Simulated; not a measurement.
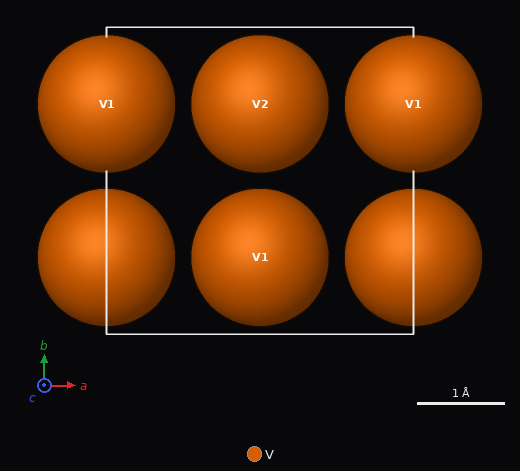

The structure as given in the input (spheres-only view of the cell 2 times as large as that of the calculation, set on its symmetry axes, along the c axis; atoms are numbered from 1 in the order of the input). An atom can appear more than once, as a periodic image.

# V: single-point calculation

The run: single-point calculation of V (2 atoms in the cell). Method and program: DFT, PBE, all-electron datasets made for the crystal.

### Input
```yaml
crystal:
  lattice:
    - [-1.7701601818, 1.7701601818, 1.0050120355]
    - [1.7701601818, -1.7701601818, 1.0050120355]
    - [1.7701601818, 1.7701601818, -1.0050120355]
  atoms:
    - { symbol: V, position: [-0.375, -0.125, -0.25] }
    - { symbol: V, position: [0.375, 0.125, 0.25] }
  symmetry: { detect: false }
kpoints:
  mp_grid: { grid: [17, 17, 17] }
scf:
  occupations: { method: fermi_dirac, width: 0.05 }
hamiltonian:
  xc: pbe
  pseudopotentials: { kind: all_electron, datasets: crystal }
output:
  forces: true
  stress: true
  eigenvalues: true
magnetization:
  spin_polarized: true
```

Run on 1 thread of Arm Neoverse V1, 24 GiB of memory available, shared host.

Launch command:
```bash
dft run input.yaml --threads 1 --pin off --max-ram 2048MiB --backend cpu --events-out ev --progress --plain --runs-dir out
```

### Output
```
hamiltonian.pseudopotentials.datasets: crystal makes datasets for this crystal and solves the spheres of its atoms anew in each pass: cutoff 640.0 eV, the density's 2560.0 eV; recipe 0358ab0ae302.33, for an error of 0.50 meV an atom under PBE, 1.0 meV for the cell; an energy difference from a run of another recipe may be off by several times the error for the cell, under r2SCAN by more, where some 0.1 meV an atom stays at smaller errors; V in spheres of 0.915 Å, 13 of its electrons in bands
band count auto-derived: 21 (N_el = 26.0; filled up to band 13; 17 by the electrons, moments and atoms)
Engine: dft, aarch64-unknown-linux-gnu
Pseudopotentials: kind: all_electron
Pseudopotential: V, paw, valence charge 13, recommended cutoff 640 eV (normal), crystal/all_electron/pbe/scalar/gaussian/V, Koelling and Harmon's equation, gaussian nucleus
Functional definition: PBE
  parameter kappa = 0.804
  parameter beta = 0.06672455060314922
  exchange = pbe_x(kappa = kappa, mu = beta*pi^2/3)
  correlation = pbe_c(beta = beta)
Error: memory limit exceeded: the `scf loop` phase needs 11.31 GiB against the run's memory maximum of 2.00 GiB; largest carriers: site augmentations 9.54 GiB, wavefunctions 0.71 GiB, ion tables 0.60 GiB, unmodelled-tail allowance 0.28 GiB, plane-wave basis 0.08 GiB; this run sums exchange and correlation above basis.xc_grid: 1 (its plan line states the level, which a resume's fixed deck keeps): xc box scratch, where this phase holds it, is freed by typing basis.xc_grid: 1 where that is served, the dense box, on which forces and the stress change with where the atoms sit on the grid; above 1 it holds sets of fields, each of the dense FFT grid's size, one where xc_sum_sets_ram_shed is told, and more where that grid is small for the threads, which a lower --threads can ease, or where more sets divide its points along the first axis more evenly among the threads; basis.xc_grid: 2 can take less where it holds more than four sets; beside a kernel that the sum folds it holds no such fields, which stand under nonlocal-correlation fold; on files that bring a core charge a lower level frees more under converged xc re-evaluation or converged xc re-evaluation excess, where this phase holds it, and far more under ion tables or, behind the SCF, source scf tables, which hold that charge on the exchange–correlation grid, the cube of the level in points for each point of the dense grid (where the key is left out runs that use forces, runs that use the stress, dielectric runs by a finite field, finite-displacement phonons, runs of phonons.displacement_patterns under a GGA or a meta-GGA, phonons by method: dfpt, dielectric runs by the response, runs on support functions, runs on PAW files under a meta-GGA or a hybrid on one, runs at kind: all_electron or under a hybrid on a GGA, runs under a text's formulas of a gradient, and runs on PAW files that evaluate rPW86 or Becke's exchange or LYP's correlation can take a finer level, which can go by the root key accuracy; a number is taken as typed; a frozen pass over a finer state takes that state's level too); a lower level also moves a phonon response's frequencies, a U that a linear-response series measures and a field's Born charges, by the response (dielectric, § Limitations, in the input reference) or by a finite field; with basis.ecutrho_ratio left out a phonons.method: dfpt run under a GGA can take a denser grid at level 1, and more memory; under checkpoint.post_process_only, output.atomic_orbital_hamiltonian's pass stands at its saved state's level: that level is lowered only in the run that saves the state, and a lower --threads takes less chiefly on a dense grid that is small for the threads; these 21 bands are the automatic count; the count by the electrons, moments and atoms is 17; an scf.n_extra_bands on which a cell solves 17 bands in all can need less memory (or more, where it leaves more of the atoms' orbitals to be made) and can leave out the levels over it with their charge, which can shift the free energy and, with no warning, what is differenced from one; wavefunction blocks cannot be spilled: a run that solves its atoms' spheres anew in each pass reads every wavefunction block at once
with nothing else changed it takes a maximum of at least 11.32 GiB, with nothing to spare, and 12.45 GiB leaves up to a tenth: --max-ram 12.45GiB where that set the maximum, else more of the term that did, and with no share typed, where 12.45 GiB is over 0.88 of the host's memory or its container's limit, a share of 0.88 or more that holds the maximum too (--max-ram-frac F), where one does; The budget is ten elevenths of this run's memory maximum, which was set by `override`, `--max-ram`. Only more of that lifts it, as far as the next of its terms, where there is one: `probe`, the memory found free on the host or within its container's limit (plus what this process already holds); `hard-limit-fraction`, `--max-ram-frac`'s share of the host's memory or its container's limit, at most the whole. Or run on fewer --threads (every phase holds memory for each worker), or reduce the deck (k-points, bands, cutoff, basis.xc_grid; a resume cannot: its deck is fixed); --dry-run prints the memory plan (there is none under scf.eigensolver.kind: dense, nor of a phonons: deck that is refused for the q-mesh of its integrals; under relax.cell it leaves out what runs after the relaxation; the manual's page Python interface lists what else it leaves out, under The engine at run.memory_plan())
```

### What the run reported

```csv
quantity,value
outcome,refused by the program
space group (tolerance 0.01 Å),I4₁/amd (141)
```

### What went wrong

Settings chosen away from the usual ones: crystal.symmetry = {"detect": false}, magnetization = {"spin_polarized": true}. The program refused the input: “memory limit exceeded: the `scf loop` phase needs 11.31 GiB against the run's memory maximum of 2.00 GiB; largest carriers: site augmentations 9.54 GiB, wavefunctions 0.71 GiB, ion tables 0.60 GiB, unmodelled-tail allowance 0.28 GiB, plane-wave basis 0.08 GiB …”

Run time: the run behind this (2 atoms in its input) lasted 0.69 s of wall time on one thread of Arm Neoverse V1. The machine was shared, and the program was a development build.
